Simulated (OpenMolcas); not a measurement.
**CH5AsSi (SMILES C1[SiH2][AsH]1): a chain of runs**

Wanted: the energy (HF/ANO-RCC-MB), then the energy (CASSCF(2,2)/ANO-RCC-VDZP), then the energy along one coordinate (CASPT2(2,2)/ANO-RCC-VDZP), then the energy along one coordinate (SC-NEVPT2(2,2)/ANO-RCC-VDZP), then an energy scan (MC-PDFT[tPBE](2,2)/ANO-RCC-VDZP) of CH5AsSi. 

Program for the calculation: OpenMolcas 26.06.

**1. The structure to begin with**

CH5AsSi: 8 atoms, total charge 0, spin state singlet. As SMILES, `C1[SiH2][AsH]1`. The shape is that of a PBE0-D4/def2-TZVP optimisation.

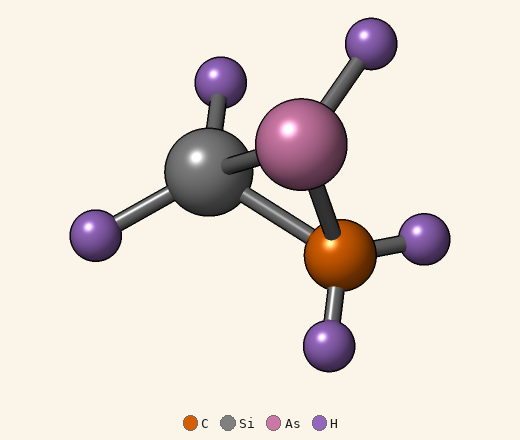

The structure, seen from a chosen angle (carbon orange, silicon grey, arsenic pink, hydrogen purple).

**2. The energy at HF/ANO-RCC-MB (DKH2) (run 1)**

coord.xyz

```xyz
8

C     -0.770300     0.017900    -0.576000
Si     0.707800     0.663100     0.315700
As    -0.538100    -1.122700     1.107200
H     -0.667200    -0.524000    -1.509300
H     -1.690700     0.591800    -0.522300
H      0.581300     1.973900     0.990500
H      2.040800     0.422300    -0.277100
H      0.428400    -2.079400     0.415600
```

step1.input

```
* CH5AsSi Hartree-Fock
&GATEWAY
Coord=coord.xyz
Basis=ANO-RCC-MB
Group=NoSym
&SEWARD
&SCF
PrOrbitals=0
&LOCALISATION
Occupied
Freeze
Pipek-Mezey
&LOCALISATION
FileOrb=$Project.LocOrb
Virtual
Pipek-Mezey
```

Run with:

```
$ export MOLCAS_MEM=1860
$ pymolcas step1.input > step1.log
```

Log, cut to the lines that bear on the results:

```text
--- Start Module: gateway ---
[...]
--- Stop Module: gateway /rc=_RC_ALL_IS_WELL_ ---
[...]
      Basis functions           37
[...]
       Convergence after  10 Iterations
[...]
::    Total SCF energy                              -2589.0567597425
[...]
      Total spin, S                                     0.0000000000
[...]
      Total electronic charge=   58.000000
      Total            charge=   -0.000000
[...]
      Dipole Moment (debye):
      Origin of the operator (angstrom)=   -0.2423   -0.5416    0.7001
                   X=  4.9339E-01               Y=  5.9673E-01               Z= -1.2128E+00           Total=  1.4389E+00
      Quadrupole Moment (debye*angstrom):
[...]
--- Start Module: localisation ---
[...]
--- Stop Module: localisation /rc=_RC_ALL_IS_WELL_ ---
--- Start Module: localisation ---
[...]
--- Stop Module: localisation /rc=_RC_ALL_IS_WELL_ ---
[...]
```

Run time: 7.8 s. Hardware: 1 thread of Intel Xeon Platinum 8259CL at 2.50GHz (Skylake/Cascade Lake), shared host; peak memory 0.41 GiB.

**3. The energy at CASSCF(2,2)/ANO-RCC-VDZP (DKH2, RICD fitting) (run 2)**

coord.xyz is that of step 2.

step2.inp

```
>>> EXPORT MOLCAS_PRINT=2

&gateway
 coord=coord.xyz
 basis=ANO-RCC-MB
 group=NoSym

&seward

&rasscf
 fileorb=$CurrDir/step1.LocOrb
 alter=2
 1 24 29
 1 30 37
 spin=1
 nactel=2 0 0
 inactive=28
 ras2=2
 orblisting=Nothing
>>> COPY $Project.RunFile RUNFIL1
>>> COPY $Project.RasOrb INPORB

&gateway
 coord=coord.xyz
 basis=ANO-RCC-VDZP
 group=NoSym
 ricd

&seward
>>> COPY $Project.RunFile RUNFIL2

&expbas

&rasscf
 fileorb=$Project.ExpOrb
 spin=1
 nactel=2 0 0
 inactive=28
 ras2=2
 orblisting=Nothing
 orbappear=Compact
```

Run with:

```
$ export MOLCAS_MEM=1860
$ pymolcas step2.inp > step2.log
```

Log, cut to the lines that bear on the results:

```text
--- Start Module: gateway ---
[...]
      Basis functions           37
[...]
      Number of active orbitals                  2
[...]
      Spin quantum number                      0.0
[...]
      Active orbitals                            2
[...]
      Number of CSFs                             3
[...]
      Number of root(s) required                 1
[...]
      Convergence after  8 iterations
[...]
      printout of CI-coefficients larger than  0.05 for root  1
      energy=   -2589.070604
      conf/sym  11     Coeff  Weight
             1  20   0.99577 0.99157
             3  02  -0.09183 0.00843
      Natural orbitals and occupation numbers for root  1
      sym 1:   1.983134   0.016866
      ************************************************************************************************************************
      *                                                    Final results                                                     *
[...]
::    RASSCF root number  1 Total energy:  -2589.07060420
[...]
      Basis functions           84
[...]
      Convergence after 12 iterations
[...]
::    RASSCF root number  1 Total energy:  -2589.27938449
[...]
      Total electronic charge=   58.000000
      Total            charge=   -0.000000
[...]
```

Run time: 21 s. Hardware: 1 thread of Intel Xeon Platinum 8259CL at 2.50GHz (Skylake/Cascade Lake), shared host; peak memory 0.41 GiB.

**4. An energy scan at CASPT2(2,2)/ANO-RCC-VDZP (DKH2, RICD fitting, ipea shift 0.25 Eh, pt2 variant SS) (run 3)**

step3.input

```
>>> COPY $CurrDir/step2.RasOrb $Project.RasOrb
>>> ForEach K in (1, 2, 3, 4, 5, 6, 7, 8, 9)

&GATEWAY
 Coord = $CurrDir/point$K.xyz
 Basis = ANO-RCC-VDZP
 Group = NoSym
 RICD

&SEWARD

&RASSCF
 FileOrb = $Project.RasOrb
 Spin = 1
 Nactel = 2 0 0
 Inactive = 28
 Ras2 = 2
 OrbListing = Nothing
 OrbAppear = Compact

&CASPT2
 Imaginary = 0.2
 Frozen = 15
>>> EndDo
```

Run with:

```
$ export MOLCAS_MEM=1860
$ pymolcas step3.input > step3.log
```

Log:

```text
--- Start Module: gateway ---

                                              &GATEWAY

                       available to each process: 1.9 GB of memory, 1 thread

++    Symmetry information:
      ---------------------

                    Character Table for C1

                             E
                    a        1  x, y, xy, Rz, z, xz, Ry, yz, Rx, I
--

++    Basis set information:
      ----------------------

      Basis set label: C.ANO-RCC...3S2P1D.

      Electronic valence basis set:
      ------------------
      Associated Effective Charge   6.000000 au
      Associated Actual Charge      6.000000 au
      Nuclear Model: Point charge

      Shell  nPrim  nBasis  Cartesian Spherical Contaminant
         s      14       3        X
         p       9       2        X
         d       4       1                 X

      Basis set label: SI.ANO-RCC...4S3P1D.

      Electronic valence basis set:
      ------------------
      Associated Effective Charge  14.000000 au
      Associated Actual Charge     14.000000 au
      Nuclear Model: Point charge

      Shell  nPrim  nBasis  Cartesian Spherical Contaminant
         s      17       4        X
         p      12       3        X
         d       5       1                 X

      Basis set label: AS.ANO-RCC...5S4P2D.

      Electronic valence basis set:
      ------------------
      Associated Effective Charge  33.000000 au
      Associated Actual Charge     33.000000 au
      Nuclear Model: Point charge

      Shell  nPrim  nBasis  Cartesian Spherical Contaminant
         s      20       5        X
         p      17       4        X
         d      11       2                 X

      Basis set label: H.ANO-RCC...2S1P.

      Electronic valence basis set:
      ------------------
      Associated Effective Charge   1.000000 au
      Associated Actual Charge      1.000000 au
      Nuclear Model: Point charge

      Shell  nPrim  nBasis  Cartesian Spherical Contaminant
         s       8       2        X
         p       4       1        X
--

++    Molecular structure info:
      -------------------------

                    ************************************************
                    **** Cartesian Coordinates / bohr, angstrom ****
                    ************************************************

     Center  Label                x              y              z                     x              y              z
        1      C1              -1.436224      -0.068310      -1.264387             -0.760017      -0.036148      -0.669085
        2      SI2              1.356980       1.150941       0.420681              0.718083       0.609052       0.222615
        3      AS3             -0.997430      -2.223731       1.916400             -0.527817      -1.176748       1.014115
[... 4 lines of this table left out ...]
        8      H8               0.828991      -4.031632       0.609465              0.438683      -2.133448       0.322515

                    ***************************************
                    *    InterNuclear Distances / bohr    *
                    ***************************************

               1 C1            2 SI2           3 AS3           4 H4            5 H5            6 H6
    1 C1       0.000000
    2 SI2      3.482531        0.000000
    3 AS3      3.867272        4.378223        0.000000
    4 H4       1.844373        4.706270        4.932558        0.000000
    5 H5       2.052230        4.803076        4.972267        3.247367        0.000000
    6 H6       5.380472        2.796254        6.226241        6.904415        5.781681        0.000000
    7 H7       5.396538        2.794167        6.254404        5.819239        7.073976        4.684239
    8 H8       4.934617        5.212819        2.883122        5.059685        6.682674        7.741682

               7 H7            8 H8
    7 H7       0.000000
    8 H8       5.774704        0.000000

                    *******************************************
                    *    InterNuclear Distances / angstrom    *
                    *******************************************

               1 C1            2 SI2           3 AS3           4 H4            5 H5            6 H6
    1 C1       0.000000
    2 SI2      1.842876        0.000000
    3 AS3      2.046472        2.316856        0.000000
    4 H4       0.976000        2.490451        2.610197        0.000000
    5 H5       1.085993        2.541679        2.631210        1.718432        0.000000
    6 H6       2.847223        1.479714        3.294785        3.653659        3.059534        0.000000
    7 H7       2.855725        1.478609        3.309688        3.079409        3.743387        2.478793
    8 H8       2.611287        2.758505        1.525683        2.677470        3.536319        4.096722

               7 H7            8 H8
    7 H7       0.000000
    8 H8       3.055842        0.000000

                    **************************************
                    *    Valence Bond Angles / degree    *
                    **************************************
                          Atom centers                 Phi
                      4 H4       1 C1       5 H5       112.79
                      6 H6       2 SI2      7 H7       113.84
--

            Nuclear Potential Energy            246.20502905 au

--- Stop Module: gateway /rc=_RC_ALL_IS_WELL_ ---
--- Module gateway spent 4 seconds ---

--- Start Module: seward ---

                                              &SEWARD

                       available to each process: 1.9 GB of memory, 1 thread

[... 133 lines left out ...]
      Convergence after 10 iterations
[... 12 lines left out ...]
      conf/sym  11     Coeff  Weight
[... 14 lines left out ...]
      RASSCF energy for state  1                  -2589.26814826
[... 42 lines left out ...]
      Dipole Moment (debye):
[... 120 lines left out ...]
      Imaginary shift                            0.20
[... 51 lines left out ...]
      Total energy:           -2589.6335638298
[... 292 lines left out ...]
                                         RASSCF iterations: Energy and convergence statistics
[... 22 lines left out ...]
      energy=   -2589.279382
[... 11 lines left out ...]
++    Final optimization conditions:
[... 17 lines left out ...]
      Von Neumann Entropy (Root   1) =  0.06840
[... 107 lines left out ...]
 ###    WARNING: User changed nr of frozen orbitals.                         ###
[... 89 lines left out ...]
      Reference energy:       -2589.2793824767
[... 227 lines left out ...]
      Nuclear repulsion energy =  244.99721009
[... 90 lines left out ...]
      printout of CI-coefficients larger than  0.05 for root  1
[... 9 lines left out ...]
      *                                                    Final results                                                     *
[... 19 lines left out ...]
::    RASSCF root number  1 Total energy:  -2589.27476556
[... 96 lines left out ...]
      Spin density orbitals for root   1 are written to the SPDORB.1 file
[... 99 lines left out ...]
  FINAL CASPT2 RESULT:
[... 26 lines left out ...]
::    CASPT2 Root  1     Total energy:  -2589.63885550
[... 290 lines left out ...]
      Note: transformation to natural orbitals
[... 8 lines left out ...]
      Natural orbitals and occupation numbers for root  1
[... 20 lines left out ...]
      Final state energy(ies):
[... 98 lines left out ...]
      Natural orbitals for root   1 are written to the RASORB.1 file
[... 72 lines left out ...]
 Compute H0 matrices for state    1
[... 34 lines left out ...]
      Reference weight:           0.85961
[... 301 lines left out ...]
      Convergence after 12 iterations
[... 12 lines left out ...]
      conf/sym  11     Coeff  Weight
[... 14 lines left out ...]
      RASSCF energy for state  1                  -2589.21907446
[... 42 lines left out ...]
      Dipole Moment (debye):
[... 120 lines left out ...]
      Imaginary shift                            0.20
[... 50 lines left out ...]
      Total energy:           -2589.5804436401
[... 291 lines left out ...]
                                         RASSCF iterations: Energy and convergence statistics
[... 22 lines left out ...]
      energy=   -2589.179820
[... 11 lines left out ...]
++    Final optimization conditions:
[... 17 lines left out ...]
      Von Neumann Entropy (Root   1) =  0.37909
[... 107 lines left out ...]
 ###    WARNING: User changed nr of frozen orbitals.                         ###
[... 88 lines left out ...]
      Reference energy:       -2589.1798202189
[... 226 lines left out ...]
      Nuclear repulsion energy =  241.57942867
[... 90 lines left out ...]
      printout of CI-coefficients larger than  0.05 for root  1
[... 9 lines left out ...]
      *                                                    Final results                                                     *
[... 19 lines left out ...]
::    RASSCF root number  1 Total energy:  -2589.14717686
[... 96 lines left out ...]
      Spin density orbitals for root   1 are written to the SPDORB.1 file
[... 97 lines left out ...]
  FINAL CASPT2 RESULT:
[... 26 lines left out ...]
::    CASPT2 Root  1     Total energy:  -2589.50469305
[... 289 lines left out ...]
      Note: transformation to natural orbitals
[... 8 lines left out ...]
      Natural orbitals and occupation numbers for root  1
[... 20 lines left out ...]
      Final state energy(ies):
[... 98 lines left out ...]
      Natural orbitals for root   1 are written to the RASORB.1 file
[... 72 lines left out ...]
 Compute H0 matrices for state    1
[... 33 lines left out ...]
      Reference weight:           0.85807
[... 301 lines left out ...]
      Convergence after 11 iterations
[... 12 lines left out ...]
      conf/sym  11     Coeff  Weight
[... 14 lines left out ...]
      RASSCF energy for state  1                  -2589.11621587
[... 42 lines left out ...]
      Dipole Moment (debye):
[... 44 lines left out ...]
      NBO located      1.001 non-bonded electrons on atom AS3
      NBO located      0.999 non-bonded electrons on atom AS3
      NBO located      1.001 non-bonded electrons on atom AS3
      NBO located      0.999 non-bonded electrons on atom AS3
      NBO located      1.000 non-bonded electrons on atom AS3
      NBO located      1.000 non-bonded electrons on atom AS3
      NBO located      1.000 non-bonded electrons on atom AS3
      NBO located      1.000 non-bonded electrons on atom AS3
      NBO located      1.000 non-bonded electrons on atom AS3
      NBO located      1.000 non-bonded electrons on atom AS3
      NBO located      1.000 non-bonded electrons on atom AS3
      NBO located      1.000 non-bonded electrons on atom AS3
      NBO located      1.000 non-bonded electrons on atom AS3
      The remaining   11.381 electrons are to be considered as diffuse
--

--

      Average orbitals are written to the RASORB file
      Natural orbitals for root   1 are written to the RASORB.1 file
      Spin density orbitals for root   1 are written to the SPDORB.1 file

--- Stop Module: rasscf /rc=_RC_ALL_IS_WELL_ ---
--- Module rasscf spent 4 seconds ---

--- Start Module: caspt2 ---

                                              &CASPT2

                       available to each process: 1.9 GB of memory, 1 thread

 ###############################################################################
 ###    WARNING: User changed nr of frozen orbitals.                         ###
 ###############################################################################

++    Wave function specifications:
      -----------------------------

      Number of closed shell electrons          26
      Number of electrons in active shells       2
      Max number of holes in RAS1 space          0
      Max number of electrons in RAS3 space      0
      Number of inactive orbitals               13
      Number of active orbitals                  2
      Number of secondary orbitals              54
      Spin quantum number                      0.0
      State symmetry                             1
      Number of CSFs                             3
      Number of CASSCF root(s) available         1
      CASPT2 state passed to geometry opt.       1
      A file JOBMIX will be created
      This is a CASSCF or RASSCF reference function
--

++    Orbital specifications:
      -----------------------

      Symmetry species                           1
                                                 a
      Frozen orbitals                           15
      Inactive orbitals                         13
      Active orbitals                            2
      Secondary orbitals                        54
      Deleted orbitals                           0
      Number of basis functions                 84
--

++    CASPT2 specifications:
      ----------------------

      Type of calculation                        SS-CASPT2
      Fock operator                              state-specific
      IPEA shift                                 0.25
      Real shift                                 0.00
      Imaginary shift                            0.20
      The input orbitals will be transformed to quasi-canonical
--

--------------------------------------------------------------------------------
 Estimated memory requirements:
  POLY3 :                   250070
  RHS:                      539314
  SIGMA :                   520270
  PRPCTL:                        0
 Available workspace:    232486788

++ CASPT2 computation for group   1

********************************************************************************
 Multi-State initialization phase begins for group   1
--------------------------------------------------------------------------------
********************************************************************************
 Compute H0 matrices for state    1
--------------------------------------------------------------------------------
--------------------------------------------------------------------------------
 H0 matrices have been computed.

********************************************************************************
  CASPT2 EQUATION SOLUTION
--------------------------------------------------------------------------------

  Total nr of CASPT2 parameters:
   Before reduction:      353210
   After  reduction:      345339

 Variance of |WF0>:       0.9087170368

 The contributions to the second order correlation energy in atomic units.
-----------------------------------------------------------------------------------------------------------------------------
  IT.      VJTU        VJTI        ATVX        AIVX        VJAI        BVAT        BJAT        BJAI        TOTAL       RNORM
-----------------------------------------------------------------------------------------------------------------------------
   1     0.000000   -0.000063    0.000000   -0.007115   -0.012747   -0.000217   -0.037677   -0.291580   -0.349399    0.002090
   2     0.000000   -0.000065    0.000000   -0.007207   -0.012763   -0.000217   -0.037725   -0.291621   -0.349599    0.000318
   3     0.000000   -0.000065    0.000000   -0.007211   -0.012762   -0.000217   -0.037723   -0.291617   -0.349595    0.000043
   4     0.000000   -0.000065    0.000000   -0.007210   -0.012761   -0.000217   -0.037722   -0.291616   -0.349590    0.000005
-----------------------------------------------------------------------------------------------------------------------------

  FINAL CASPT2 RESULT:

      Reference energy:       -2589.1162158691
      E2 (Non-variational):      -0.3495902516
      Shift correction:          -0.0037024401
      E2 (Variational):          -0.3532926917
      Total energy:           -2589.4695085608
      Residual norm:              0.0000007024
      Reference weight:           0.85918

      Contributions to the CASPT2 correlation energy
      Active & Virtual Only:         -0.0002169279
      One Inactive Excited:          -0.0449311891
      Two Inactive Excited:          -0.3044421346

++ Denominators, etc.
--------------------------------------------------------------------------------------------------------------
 Report on small energy denominators, large coefficients, and large energy contributions.
CASE  SYMM ACTIVE-MIX  NON-ACTIVE INDICES          DENOMINATOR     RHS VALUE       COEFFICIENT     CONTRIBUTION
VJTU     1  Mu1.0001  In1.027                       0.28045032      0.00000344      0.00333995      0.00000001
VJTU     1  Mu1.0001  In1.028                       0.24814531     -0.00000058      0.00215097     -0.00000000
BJAIP    1  Se1.031 In1.028 Se1.031 In1.028         0.86163459      0.02419049     -0.02674100     -0.00064688
--

   (Skipping property calculation,
    use PROP keyword to activate)
--

  Total CASPT2 energies:
::    CASPT2 Root  1     Total energy:  -2589.46950856

  A NEW JOBIPH FILE NAMED 'JOBMIX' IS PREPARED.
********************************************************************************
--- Stop Module: caspt2 /rc=_RC_ALL_IS_WELL_ ---
--- Module caspt2 spent 1 second ---

>>> END FOREACH

.##################.
.# Happy landing! #.
.##################.

    Timing: Wall=125.83 User=113.45 System=10.08
```

It took 2.1 min on 1 thread of Intel Xeon Platinum 8259CL at 2.50GHz (Skylake/Cascade Lake), shared host; peak memory 0.25 GiB.

The scan, from its lowest point:

```csv
H4–C1 (Å),energy (kJ/mol)
0.976,27.8
1.084,0.0
1.193,14.0
1.355,71.2
1.572,167.3
1.843,275.4
2.168,366.2
2.602,429.2
3.252,458.6
```

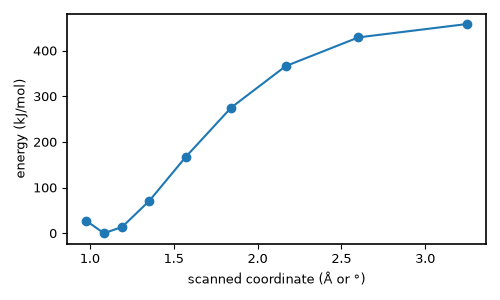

Energy along the scan.

[end of part 1 of 3]
